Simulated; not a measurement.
# 1T-MgI₂ 3 layers: electron bands

1T-MgI₂ 3 layers; a = 4.133 Å in the plane. These bands were computed with PBE and spin–orbit coupling (a plane-wave cutoff of 420 eV and 12 × 12 × 1 k-points). Zero is the top of the valence band.

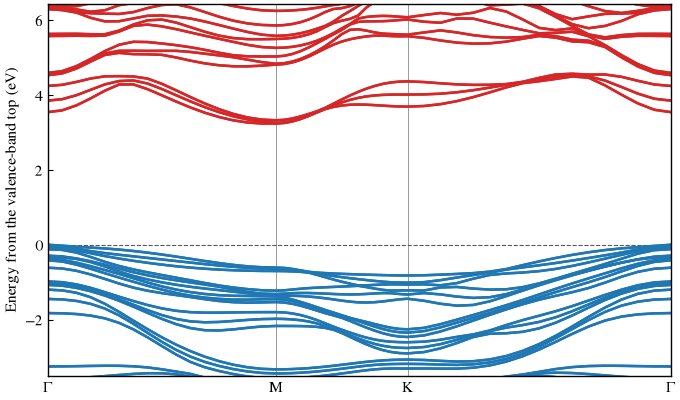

On the lines shown, the highest filled state is at Γ, the lowest empty one at M. That makes an indirect gap of 3.24 eV. Vertical transitions start at 3.55 eV, at Γ. Gaps from PBE tend to fall short of measured ones, often by a third or more.

| point | highest filled (eV) | lowest empty (eV) | difference (eV) |
| --- | --- | --- | --- |
| Γ | 0.00 | 3.55 | 3.55 |
| M | −0.61 | 3.24 | 3.85 |
| K | −0.82 | 3.69 | 4.52 |

Measured cost: 10 min on 4 threads of Arm Neoverse V1, shared host (SCF and bands, PBE, spin-orbit, MgI2, 9 atoms, k-mesh 12×12×1, cutoff 420 eV).
